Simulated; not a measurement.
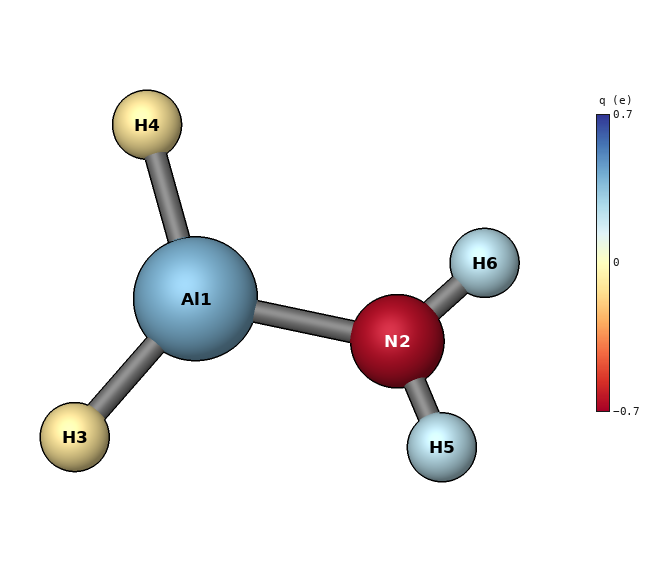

Atoms are coloured by their Mulliken charges. The geometry was computed by an optimisation with PBE0-D4/def2-TZVP. Method: RKS PBE0-D4/def2-TZVP.

List the Mulliken charges.

```csv
atom,value (e)
Al1,0.39
N2,−0.65
H3,−0.11
H4,−0.11
H5,0.24
H6,0.24
```

Mulliken values depend strongly on the basis set and can even reverse the polarity of a bond.

Run time: the PBE0-D4/def2-TZVP vibrational analysis behind this (6 atoms in its input) took 22 s of wall time on 2 threads of Arm Neoverse V1. The host was shared, and the program was a development build.
